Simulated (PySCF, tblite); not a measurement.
# C8H12FLiN4, a solvent cluster: infrared bands, interaction energy, NMR shifts and electronic excitations, part 3 of 4

tblite 0.8.0 and PySCF 2.14.0. Atoms count from 0, parts from 1.

### 5 Shielding tensors: PBE0/pcSseg-1

The job: settings as JSON, then the geometry in Å.

```
{"job": {"kind": "nmr", "xc": "PBE0", "basis": "pcSseg-1"}, "charge": 0, "multiplicity": 1, "parts": [{"atoms": "0-1", "charge": 0, "multiplicity": 1}, {"atoms": "2-7", "charge": 0, "multiplicity": 1}, {"atoms": "8-13", "charge": 0, "multiplicity": 1}, {"atoms": "14-19", "charge": 0, "multiplicity": 1}, {"atoms": "20-25", "charge": 0, "multiplicity": 1}]}
Li     1.536137    -0.159139    -0.476807
F      0.031141    -0.069200     0.051548
C     -1.772734     2.079762     1.261981
C     -1.607164     3.012266     0.198697
N     -1.466389     3.745913    -0.671108
H     -1.164355     1.201771     1.035032
H     -1.433686     2.517982     2.198623
H     -2.817850     1.787197     1.345907
C      1.285673     3.785502    -2.146474
C      1.844570     2.636270    -1.514309
N      2.313805     1.723688    -1.009982
H      1.191105     3.596293    -3.214653
H      0.294025     3.968727    -1.722462
H      1.922232     4.652177    -1.975523
C      3.630101    -0.326713    -3.569285
C      3.177276    -0.944057    -2.366294
N      2.817062    -1.451337    -1.407854
H      4.007690    -1.079560    -4.259307
H      2.782288     0.195156    -4.016719
H      4.415341     0.389833    -3.335395
C     -1.444823     0.683997    -2.576407
C     -0.237581     0.791641    -3.323595
N      0.737053     0.887355    -3.919573
H     -1.196199     0.260655    -1.602842
H     -1.878769     1.672927    -2.434144
H     -2.150264     0.034278    -3.091201
```

Method: GIAO PBE0/pcSseg-1 NMR shielding, non-relativistic, gas phase.

The program printed:

```text
coarse grid: 22536 points
cycle   1  E = -637.3576961553  dE =  1.258e+00  |g| = 1.084e+00  |ddm| = 4.375e+00
cycle   2  E = -636.6062499762  dE =  7.514e-01  |g| = 2.270e+00  |ddm| = 2.765e+00
cycle   3  E = -637.5963178341  dE = -9.901e-01  |g| = 1.581e-01  |ddm| = 1.968e+00
cycle   4  E = -637.6009331089  dE = -4.615e-03  |g| = 8.222e-02  |ddm| = 1.509e-01
cycle   5  E = -637.6020340371  dE = -1.101e-03  |g| = 4.681e-02  |ddm| = 6.974e-02
cycle   6  E = -637.6024501260  dE = -4.161e-04  |g| = 6.162e-03  |ddm| = 2.820e-02
cycle   7  E = -637.6024513217  dE = -1.196e-06  |g| = 5.736e-03  |ddm| = 6.903e-03
cycle   8  E = -637.6024579535  dE = -6.632e-06  |g| = 9.258e-04  |ddm| = 3.637e-03
final grid: 220552 points
cycle   9  E = -637.6874583296  dE = -2.817e-04  |g| = 1.291e-02  |ddm| = 4.624e-02
cycle  10  E = -637.6874406542  dE =  1.768e-05  |g| = 1.687e-02  |ddm| = 2.030e-02
cycle  11  E = -637.6874885015  dE = -4.785e-05  |g| = 3.503e-03  |ddm| = 1.233e-02
cycle  12  E = -637.6874905427  dE = -2.041e-06  |g| = 1.380e-03  |ddm| = 2.610e-03
cycle  13  E = -637.6874909079  dE = -3.652e-07  |g| = 4.666e-04  |ddm| = 9.692e-04
cycle  14  E = -637.6874909474  dE = -3.948e-08  |g| = 7.141e-05  |ddm| = 3.224e-04
cycle  15  E = -637.6874909478  dE = -4.313e-10  |g| = 6.062e-05  |ddm| = 7.837e-05
cycle  16  E = -637.6874909485  dE = -7.540e-10  |g| = 1.388e-05  |ddm| = 4.139e-05
converged SCF energy = -637.6874909485

GIAO shielding tensors (ppm)
atom      isotropic    diamagn.    paramagn.     s11        s22        s33       span
  0 Li      89.851     114.220     -24.368     80.988     84.487    104.080     23.092
  1 F      376.286     479.920    -103.635    306.338    397.775    424.744    118.406
  2 C      187.832     254.676     -66.844    178.846    181.820    202.828     23.982
  3 C       54.948     268.583    -213.635    -60.861    -55.996    281.701    342.563
  4 N      -10.724     342.540    -353.264   -173.401   -168.090    309.321    482.722
  5 H       26.189      36.526     -10.337     17.958     23.002     37.606     19.648
  6 H       30.177      29.754       0.422     25.647     27.443     37.440     11.793
  7 H       30.244      29.918       0.326     26.013     27.462     37.257     11.243
  8 C      184.191     256.991     -72.800    176.170    177.502    198.900     22.730
  9 C       54.491     278.000    -223.510    -62.438    -57.124    283.034    345.473
 10 N        1.565     346.846    -345.281   -151.939   -148.281    304.914    456.854
 11 H       29.459      31.072      -1.614     24.774     28.736     34.866     10.093
 12 H       26.736      35.651      -8.916     19.632     23.508     37.067     17.436
 13 H       29.950      26.337       3.612     25.147     26.987     37.716     12.569
 14 C      185.305     254.368     -69.063    175.491    180.520    199.904     24.412
 15 C       52.552     273.604    -221.051    -69.122    -57.514    284.293    353.415
 16 N       -2.964     339.017    -341.982   -159.243   -155.128    305.478    464.721
 17 H       29.968      24.253       5.714     25.209     27.005     37.689     12.480
 18 H       27.565      34.763      -7.198     20.845     25.244     36.607     15.762
 19 H       29.877      27.909       1.968     25.907     27.561     36.164     10.257
 20 C      186.961     259.151     -72.190    177.603    182.028    201.253     23.650
 21 C       56.197     272.509    -216.312    -59.263    -57.368    285.222    344.485
 22 N       -9.397     345.150    -354.547   -175.921   -160.215    307.946    483.867
 23 H       26.775      40.768     -13.993     20.623     23.467     36.234     15.611
 24 H       29.331      35.350      -6.019     25.191     26.868     35.935     10.743
 25 H       30.120      30.644      -0.524     24.739     27.891     37.730     12.991

== part 1 alone, relaxed ==
coarse grid: 2160 points
cycle   1  E = -107.1647508490  dE = -1.123e-01  |g| = 7.898e-01  |ddm| = 7.493e-01
cycle   2  E = -106.7267427464  dE =  4.380e-01  |g| = 1.776e+00  |ddm| = 1.231e+00
cycle   3  E = -107.2701948709  dE = -5.435e-01  |g| = 4.956e-02  |ddm| = 9.116e-01
cycle   4  E = -107.2708352304  dE = -6.404e-04  |g| = 1.320e-02  |ddm| = 4.865e-02
cycle   5  E = -107.2708617932  dE = -2.656e-05  |g| = 1.750e-03  |ddm| = 5.444e-03
cycle   6  E = -107.2708622439  dE = -4.507e-07  |g| = 1.802e-04  |ddm| = 7.558e-04
final grid: 22456 points
cycle   7  E = -107.2922849329  dE = -1.208e-04  |g| = 1.306e-02  |ddm| = 1.880e-02
cycle   8  E = -107.2922495732  dE =  3.536e-05  |g| = 2.062e-02  |ddm| = 1.414e-02
cycle   9  E = -107.2923105468  dE = -6.097e-05  |g| = 4.609e-04  |ddm| = 8.740e-03
cycle  10  E = -107.2923105798  dE = -3.304e-08  |g| = 1.077e-04  |ddm| = 2.383e-04
cycle  11  E = -107.2923105818  dE = -1.926e-09  |g| = 9.118e-06  |ddm| = 7.615e-05
cycle  12  E = -107.2923105818  dE = -1.822e-11  |g| = 7.690e-07  |ddm| = 6.540e-06
converged SCF energy = -107.2923105818

GIAO shielding tensors (ppm)
atom      isotropic    diamagn.    paramagn.     s11        s22        s33       span
  0 Li      87.683      99.363     -11.680     78.033     78.034    106.983     28.950
  1 F      303.913     474.330    -170.417    215.350    215.373    481.016    265.665

== part 2 alone, relaxed ==
coarse grid: 5096 points
cycle   1  E = -132.5189714284  dE =  2.819e-01  |g| = 4.011e-01  |ddm| = 2.136e+00
cycle   2  E = -132.3928305370  dE =  1.261e-01  |g| = 8.652e-01  |ddm| = 1.013e+00
cycle   3  E = -132.5591488563  dE = -1.663e-01  |g| = 7.309e-02  |ddm| = 6.487e-01
cycle   4  E = -132.5603744087  dE = -1.226e-03  |g| = 2.292e-02  |ddm| = 6.605e-02
cycle   5  E = -132.5604958588  dE = -1.215e-04  |g| = 3.748e-03  |ddm| = 1.823e-02
cycle   6  E = -132.5604991084  dE = -3.250e-06  |g| = 7.323e-04  |ddm| = 3.119e-03
final grid: 49528 points
cycle   7  E = -132.5768156831  dE = -1.108e-05  |g| = 4.600e-03  |ddm| = 1.349e-02
cycle   8  E = -132.5768160839  dE = -4.009e-07  |g| = 4.474e-03  |ddm| = 6.358e-03
cycle   9  E = -132.5768208788  dE = -4.795e-06  |g| = 4.514e-04  |ddm| = 2.887e-03
cycle  10  E = -132.5768209163  dE = -3.750e-08  |g| = 2.042e-04  |ddm| = 4.241e-04
cycle  11  E = -132.5768209245  dE = -8.254e-09  |g| = 4.367e-05  |ddm| = 1.341e-04
cycle  12  E = -132.5768209250  dE = -4.482e-10  |g| = 3.851e-06  |ddm| = 2.937e-05
converged SCF energy = -132.5768209250

GIAO shielding tensors (ppm)
atom      isotropic    diamagn.    paramagn.     s11        s22        s33       span
  0 C      186.261     249.546     -63.285    179.854    179.858    199.071     19.217
  1 C       66.764     260.819    -194.056    -45.955    -45.954    292.199    338.154
  2 N      -31.995     339.798    -371.793   -203.579   -203.576    311.169    514.748
  3 H       29.795      28.302       1.494     25.203     27.740     36.444     11.241
  4 H       29.796      28.302       1.494     25.203     27.740     36.444     11.240
  5 H       29.795      28.301       1.494     25.203     27.740     36.443     11.241
```

It took 80 s on 1 thread of Arm Neoverse V2, shared host; peak memory 1.5 GiB.

The references, computed at this level on geometries of the same kind, shield at (ppm): ¹H TMS 31.72, ¹³C TMS 186.9, ¹⁹F CFCl3 170.9, ¹⁵N NH3 267.7. Their shielding less the atom's gives the shift. The references are single molecules in the gas phase, so shifts against H2O, NH3, PH3, H3PO4 or CFCl3 are not on the usual liquid scales and can be off by tens of ppm.

```csv
atoms,environment,σ (ppm),δ (ppm)
C15,"carbon bonded to C, N",52.6,134.4
C9,"carbon bonded to C, N",54.5,132.4
C3,"carbon bonded to C, N",54.9,132.0
C21,"carbon bonded to C, N",56.2,130.7
C8,"carbon bonded to C, 3 H",184.2,2.7
C14,"carbon bonded to C, 3 H",185.3,1.6
C20,"carbon bonded to C, 3 H",187.0,0.0
C2,"carbon bonded to C, 3 H",187.8,-0.9
H5,hydrogen on a carbon bonded to C,26.19,5.53
H12,hydrogen on a carbon bonded to C,26.74,4.98
H23,hydrogen on a carbon bonded to C,26.77,4.94
H18,hydrogen on a carbon bonded to C,27.56,4.15
H24,hydrogen on a carbon bonded to C,29.33,2.39
H11,hydrogen on a carbon bonded to C,29.46,2.26
H19,hydrogen on a carbon bonded to C,29.88,1.84
H13,hydrogen on a carbon bonded to C,29.95,1.77
H17,hydrogen on a carbon bonded to C,29.97,1.75
H25,hydrogen on a carbon bonded to C,30.12,1.60
H6,hydrogen on a carbon bonded to C,30.18,1.54
H7,hydrogen on a carbon bonded to C,30.24,1.47
Li0,"lithium bonded to F, 2 N",89.9,–
F1,fluorine bonded to Li,376.3,-205.3
N4,nitrogen bonded to C,-10.7,278.5
N22,nitrogen bonded to C,-9.4,277.1
N16,"nitrogen bonded to C, Li",-3.0,270.7
N10,"nitrogen bonded to C, Li",1.6,266.2
```

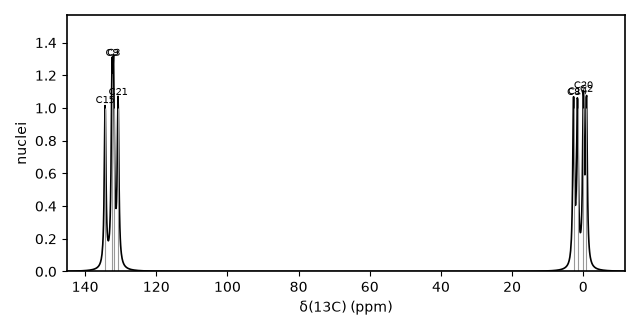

¹³C lines at the computed shifts, without couplings. Lines are broadened to a width of 0.54 ppm (Lorentzian).

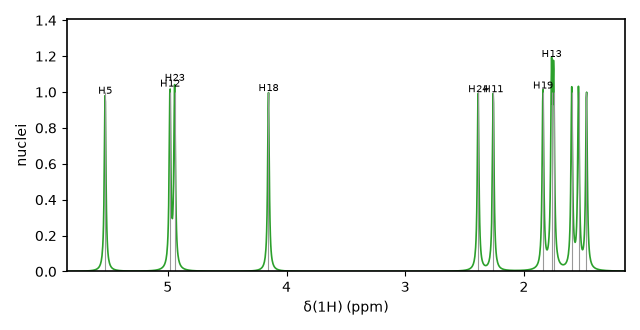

¹H lines at the computed shifts, without couplings. Lines are broadened to a width of 0.02 ppm (Lorentzian).

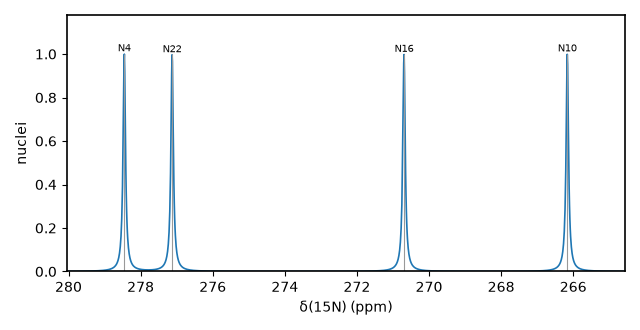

¹⁵N lines at the computed shifts, without couplings. Lines are broadened to a width of 0.08 ppm (Lorentzian).

The run also stored atomic charges by several schemes (e):

```csv
atoms,Mulliken,IAO,Hirshfeld,ESP fit
Li0,0.60,0.79,0.28,0.71
F1,-0.65,-0.86,-0.50,-0.80
C2,-0.25,-0.49,-0.09,-0.68
C3,0.07,0.19,0.12,0.55
N4,-0.39,-0.31,-0.21,-0.58
C8,-0.23,-0.47,-0.09,-0.59
C9,0.16,0.23,0.15,0.54
N10,-0.46,-0.31,-0.19,-0.56
C14,-0.21,-0.47,-0.08,-0.57
C15,0.16,0.22,0.15,0.53
N16,-0.43,-0.30,-0.19,-0.54
C20,-0.25,-0.48,-0.09,-0.61
C21,0.06,0.19,0.13,0.51
N22,-0.38,-0.31,-0.20,-0.55
```

IAO charges:

Li0 0.79; F1 -0.86; C2 -0.49; C3 0.19; N4 -0.31; H5 0.24; H6 0.18; H7 0.18; C8 -0.47; C9 0.23; N10 -0.31; H11 0.20; H12 0.21; H13 0.19; C14 -0.47; C15 0.22; N16 -0.30; H17 0.19; H18 0.22; H19 0.19; C20 -0.48; C21 0.19; N22 -0.31; H23 0.23; H24 0.19; H25 0.18

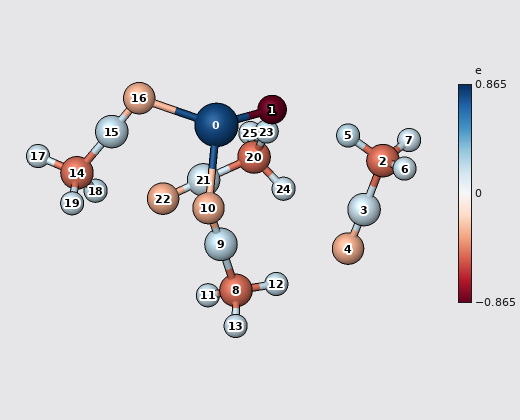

IAO charges, as colours on the atoms.

Mayer bond orders: Li0–F1 0.43, C2–C3 1.06, C3–N4 2.90, C8–C9 1.08, C9–N10 2.80, C14–C15 1.07, C15–N16 2.74, C20–C21 1.08, C21–N22 2.90, Li0–N10 0.12, Li0–N16 0.15.

Against the parts alone, each relaxed by itself:

```csv
atom,σ alone (ppm),σ in the cluster,shift on binding (ppm)
F1,303.91,376.29,-72.37
N10,-32.00,1.56,-33.56
N16,-32.00,-2.96,-29.03
N22,-32.00,-9.40,-22.60
N4,-32.00,-10.72,-21.27
H5,29.80,26.19,+3.61
H12,29.80,26.74,+3.06
H23,29.80,26.77,+3.02
H18,29.80,27.56,+2.23
```

### 6 Ultraviolet spectrum: B3LYP/def2-SVP

Settings changed since step 5:

```diff
@@ -1,2 +1,2 @@
-{"job": {"kind": "nmr", "xc": "PBE0", "basis": "pcSseg-1"}, "charge": 0, "multiplicity": 1, "parts": [{"atoms": "0-1", "charge": 0, "multiplicity": 1}, {"atoms": "2-7", "charge": 0, "multiplicity": 1}, {"atoms": "8-13", "charge": 0, "multiplicity": 1}, {"atoms": "14-19", "charge": 0, "multiplicity": 1}, {"atoms": "20-25", "charge": 0, "multiplicity": 1}]}
+{"job": {"kind": "uv", "xc": "B3LYP", "basis": "def2-SVP", "nstates": 6, "ntriplets": 2, "ip": false}, "charge": 0, "multiplicity": 1, "parts": [{"atoms": "0-1", "charge": 0, "multiplicity": 1}, {"atoms": "2-7", "charge": 0, "multiplicity": 1}, {"atoms": "8-13", "charge": 0, "multiplicity": 1}, {"atoms": "14-19", "charge": 0, "multiplicity": 1}, {"atoms": "20-25", "charge": 0, "multiplicity": 1}]}
 Li     1.536137    -0.159139    -0.476807
```

Level: TDDFT B3LYP/def2-SVP, vertical, gas phase, core orbitals frozen in the response.

The program printed:

```text
coarse grid: 22536 points
cycle   1  E = -637.6666080197  dE =  1.185e+00  |g| = 1.115e+00  |ddm| = 5.410e+00
cycle   2  E = -636.6006502718  dE =  1.066e+00  |g| = 2.566e+00  |ddm| = 4.393e+00
cycle   3  E = -637.9267216195  dE = -1.326e+00  |g| = 1.876e-01  |ddm| = 3.419e+00
cycle   4  E = -637.9343286522  dE = -7.607e-03  |g| = 8.364e-02  |ddm| = 2.649e-01
cycle   5  E = -637.9353826905  dE = -1.054e-03  |g| = 5.038e-02  |ddm| = 8.312e-02
cycle   6  E = -637.9359291259  dE = -5.464e-04  |g| = 7.803e-03  |ddm| = 3.692e-02
cycle   7  E = -637.9359418058  dE = -1.268e-05  |g| = 2.169e-03  |ddm| = 7.761e-03
cycle   8  E = -637.9359427311  dE = -9.254e-07  |g| = 9.406e-04  |ddm| = 3.027e-03
final grid: 220552 points
cycle   9  E = -638.0436940822  dE = -2.945e-04  |g| = 1.276e-02  |ddm| = 5.820e-02
cycle  10  E = -638.0436644319  dE =  2.965e-05  |g| = 1.818e-02  |ddm| = 2.909e-02
cycle  11  E = -638.0437225042  dE = -5.807e-05  |g| = 3.310e-03  |ddm| = 2.032e-02
cycle  12  E = -638.0437240715  dE = -1.567e-06  |g| = 1.678e-03  |ddm| = 3.502e-03
cycle  13  E = -638.0437246296  dE = -5.581e-07  |g| = 4.662e-04  |ddm| = 1.381e-03
cycle  14  E = -638.0437246761  dE = -4.647e-08  |g| = 7.351e-05  |ddm| = 4.230e-04
cycle  15  E = -638.0437246765  dE = -4.220e-10  |g| = 6.425e-05  |ddm| = 9.517e-05
cycle  16  E = -638.0437246774  dE = -8.708e-10  |g| = 1.408e-05  |ddm| = 5.029e-05
converged SCF energy = -638.0437246774

Static polarisability (au): isotropic 103.803, principal 82.928 105.727 122.753

Singlet excitations
state   eV       nm        f      main configurations
  1   6.5623    188.9   0.00206   H->L 0.90
  2   6.6421    186.7   0.00995   H->L+1 0.80, H-1->L 0.09
  3   6.6752    185.7   0.00368   H-1->L 0.85, H->L+1 0.10
  4   6.7312    184.2   0.01312   H-1->L+1 0.92
  5   6.8352    181.4   0.01376   H->L+2 0.92
  6   6.9230    179.1   0.00603   H-1->L+2 0.93

Triplet excitations (Tamm-Dancoff, eV): 6.4785 6.5267

== part 1 alone, relaxed ==
coarse grid: 2160 points
cycle   1  E = -107.1934884749  dE = -8.374e-02  |g| = 8.157e-01  |ddm| = 9.614e-01
cycle   2  E = -104.0711915235  dE =  3.122e+00  |g| = 3.552e+00  |ddm| = 2.404e+00
cycle   3  E = -107.3124180840  dE = -3.241e+00  |g| = 6.882e-02  |ddm| = 2.180e+00
cycle   4  E = -107.3147284524  dE = -2.310e-03  |g| = 2.732e-02  |ddm| = 1.422e-01
cycle   5  E = -107.3148449794  dE = -1.165e-04  |g| = 4.670e-03  |ddm| = 1.445e-02
cycle   6  E = -107.3148482072  dE = -3.228e-06  |g| = 7.585e-04  |ddm| = 2.590e-03
final grid: 22456 points
cycle   7  E = -107.3361431875  dE = -1.066e-04  |g| = 1.790e-02  |ddm| = 2.548e-02
cycle   8  E = -107.3360373751  dE =  1.058e-04  |g| = 3.087e-02  |ddm| = 2.769e-02
cycle   9  E = -107.3361959357  dE = -1.586e-04  |g| = 7.790e-04  |ddm| = 1.822e-02
cycle  10  E = -107.3361960267  dE = -9.097e-08  |g| = 7.842e-05  |ddm| = 4.166e-04
cycle  11  E = -107.3361960278  dE = -1.142e-09  |g| = 1.840e-06  |ddm| = 7.808e-05
cycle  12  E = -107.3361960278  dE = -3.013e-12  |g| = 1.717e-07  |ddm| = 5.973e-06
converged SCF energy = -107.3361960278

Static polarisability (au): isotropic 7.107, principal 6.208 6.212 8.900

Singlet excitations
state   eV       nm        f      main configurations
  1   4.7705    259.9   0.03303   H->L 0.98
  2   4.7786    259.5   0.03316   H-1->L 0.98
  3   5.1550    240.5   0.00067   H-2->L 1.00
  4   7.4702    166.0   0.00000   H->L+2 0.45, H-1->L+3 0.44
  5   7.4703    166.0   0.00000   H->L+3 0.45, H-1->L+2 0.44
  6   7.4998    165.3   0.00000   H-1->L+2 0.30, H->L+3 0.29, H-1->L+3 0.21

Triplet excitations (Tamm-Dancoff, eV): 4.7738 4.7812

== part 2 alone, relaxed ==
coarse grid: 5096 points
cycle   1  E = -132.5838894043  dE =  2.649e-01  |g| = 4.284e-01  |ddm| = 2.633e+00
cycle   2  E = -132.4151947161  dE =  1.687e-01  |g| = 9.622e-01  |ddm| = 1.163e+00
cycle   3  E = -132.6291414016  dE = -2.139e-01  |g| = 9.185e-02  |ddm| = 7.657e-01
cycle   4  E = -132.6312496293  dE = -2.108e-03  |g| = 2.228e-02  |ddm| = 1.027e-01
cycle   5  E = -132.6313657088  dE = -1.161e-04  |g| = 5.125e-03  |ddm| = 2.218e-02
cycle   6  E = -132.6313723873  dE = -6.678e-06  |g| = 5.321e-04  |ddm| = 5.723e-03
final grid: 49528 points
cycle   7  E = -132.6535562667  dE = -1.143e-05  |g| = 3.508e-03  |ddm| = 1.492e-02
cycle   8  E = -132.6535545667  dE =  1.700e-06  |g| = 4.438e-03  |ddm| = 6.251e-03
cycle   9  E = -132.6535589134  dE = -4.347e-06  |g| = 1.574e-03  |ddm| = 3.821e-03
cycle  10  E = -132.6535594578  dE = -5.444e-07  |g| = 8.653e-05  |ddm| = 1.099e-03
cycle  11  E = -132.6535594593  dE = -1.495e-09  |g| = 3.367e-05  |ddm| = 1.294e-04
cycle  12  E = -132.6535594596  dE = -2.987e-10  |g| = 5.498e-06  |ddm| = 4.011e-05
converged SCF energy = -132.6535594596

Static polarisability (au): isotropic 22.900, principal 17.714 17.715 33.271

Singlet excitations
state   eV       nm        f      main configurations
  1   8.0434    154.1   0.00000   H-1->L 0.48, H->L+1 0.48
  2   8.3392    148.7   0.00321   H->L 0.43, H-1->L+1 0.43
  3   8.3392    148.7   0.00321   H->L+1 0.43, H-1->L 0.43
  4   9.3025    133.3   0.00178   H->L+2 0.99
  5   9.3026    133.3   0.00178   H-1->L+2 0.99
  6   9.4761    130.8   0.01937   H-2->L 0.98

Triplet excitations (Tamm-Dancoff, eV): 6.6132 7.1903
```

It took 85 s on 1 thread of Arm Neoverse V2, shared host; peak memory 1.2 GiB.

The orbitals next to the gap, with their largest atomic shares:

```csv
orbital,eV,atoms
HOMO−3,-8.97,"N4 40 %, C3 26 %, C2 6 %"
HOMO−2,-7.62,"F1 86 %, Li0 5 %"
HOMO−1,-7.28,"F1 89 %, Li0 4 %"
HOMO,-7.20,F1 93 %
LUMO,0.14,"C15 27 %, N16 22 %, C9 13 %"
LUMO+1,0.21,"Li0 54 %, C9 8 %, N10 6 %"
LUMO+2,0.43,"C9 26 %, N10 21 %, C15 11 %"
```

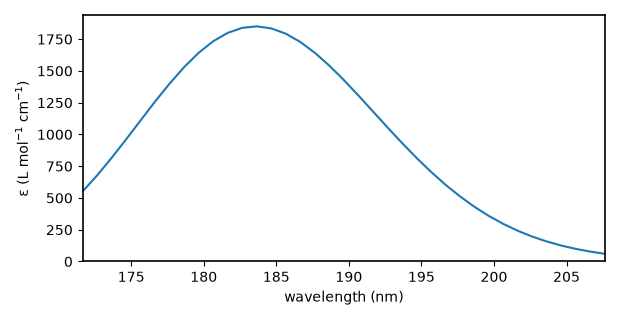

Absorption spectrum: each of the 6 states is a Gaussian band of 0.4 eV half-width at 1/e. Beyond the last state computed it falls off for lack of states.

Further results of this job:

```csv
property,computed
dipole moment (D),3.14
polarisability (Å³),15.38
HOMO–LUMO gap (eV),7.34
−ε(HOMO) (eV),7.20
```

What binding changes (parts relaxed alone, same level, their own basis):

```csv
part,S1 alone (eV),f,α alone (Å³)
1,4.77,0.033,1.05
2,8.04,0.000,3.39
3,8.04,0.000,3.39
4,8.04,0.000,3.39
5,8.04,0.000,3.39
```

(Continued in part 4 of 4.)
